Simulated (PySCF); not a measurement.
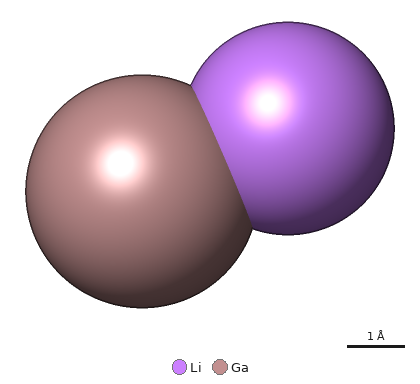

A diatomic species, drawn at its B3LYP/aug-pcseg-1 (UKS) bond length. Charge −1, doublet. Singly occupied orbitals: π↑. Program: PySCF 2.14.0; non-relativistic.

Give the equilibrium distance, the harmonic wavenumber and the dissociation energy to ground-configuration atoms with B3LYP/aug-pcseg-1 (UKS); M06-L/aug-pcseg-1 (UKS); PBE0/aug-pcseg-1 (UKS).

The species is GaLi⁻.

| level | r_e (Å) | ω_e (cm⁻¹) | D_e (eV) |
| --- | --- | --- | --- |
| B3LYP/aug-pcseg-1 (UKS) | 2.834 | 228 | 1.01 |
| M06-L/aug-pcseg-1 (UKS) | 2.840 | 220 | 1.09 |
| PBE0/aug-pcseg-1 (UKS) | 2.842 | 228 | 1.14 |

The determinant isn't a pure spin state (⟨S²⟩ up to 1.34).
